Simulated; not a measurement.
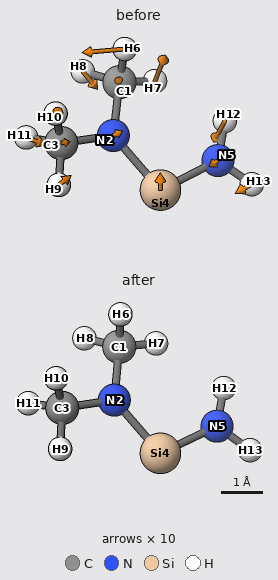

The structure of C$_{2}$H$_{8}$N$_{2}$Si before (top) and after (bottom) a relaxation, at one scale. The orange arrows give the displacements, 10 times their true length.

The picture is a ball-and-stick view, seen at a tilt.

The start comes from PBE-D4/def2-SVP.

These are results of RKS PBE0-D4/def2-TZVP, not measurements. (force threshold 0.005 eV/Å; at most 150 steps)

What changed between the two?

Answer. The largest move after the best rigid fit is that of H7, 0.12 Å. By element the largest moves are H 0.12 Å, Si 0.05 Å, N 0.03 Å, C 0.02 Å. Some distances before and after: N2–Si4 1.765 → 1.725 Å, Si4–N5 1.746 → 1.718 Å, C1–H6 1.117 → 1.098 Å, C1–H7 1.108 → 1.090 Å. After 9 geometry steps the energy has fallen by 0.078 eV. Largest force component: 0.83 eV/Å at the start, 0.0031 eV/Å at the end.

Run time: a run of the PBE0-D4/def2-TZVP relaxation behind this (13 atoms in its input) took 41 s on 4 threads of Arm Neoverse V1. Command: `dft run in.yaml --threads 4 --pin off --events-out ev --progress --plain --max-ram 10444MiB`. The host was shared, and the program was a development build.
